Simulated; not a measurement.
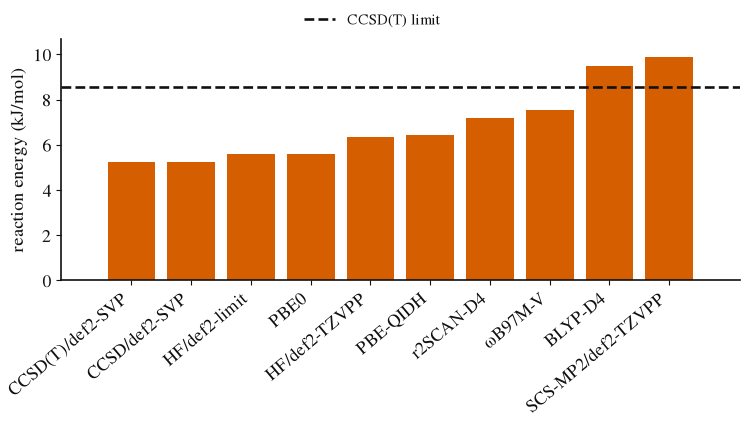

Electronic reaction energy of CH₄FGaSe (C[Se][GaH][F]) + SiNH₃S (N[Si]S) [singlet] → CH₅NSSi (CS[Si]N) [singlet] + GaH₂SeF ([F][GaH][SeH]) (SMILES in brackets) at several levels (functionals in def2-TZVPP unless a basis is named), isolated molecules at PBE0-D4 triple-zeta geometries, minima by their frequencies, no zero-point or thermal terms. The line is frozen-core CCSD(T) at the basis limit (MP2 extrapolated from triple and quadruple zeta, plus CCSD(T) less MP2 in a smaller set). PBE-QIDH holds a correlation term that converges slowly with the basis, so part of the distance to the limit is basis error. No dispersion term is added to PBE0 and PBE-QIDH. The distance of CCSD(T)/def2-SVP, CCSD/def2-SVP and SCS-MP2/def2-TZVPP to the limit includes basis error.

What range do the values span, the line included?

Answer. From 5.2 kJ/mol (CCSD(T)/def2-SVP) to 9.9 kJ/mol (SCS-MP2/def2-TZVPP).

Which level comes closest to the line (CCSD(T) limit), and which misses most?

Answer. Closest BLYP-D4 (9.5 kJ/mol), against 8.6 kJ/mol; farthest CCSD(T)/def2-SVP (5.2 kJ/mol).

Caveats: no scalar relativity up to krypton; outer-core shells are correlated without core-valence functions, which makes the correlated values less sure; one conformer of each flexible molecule.
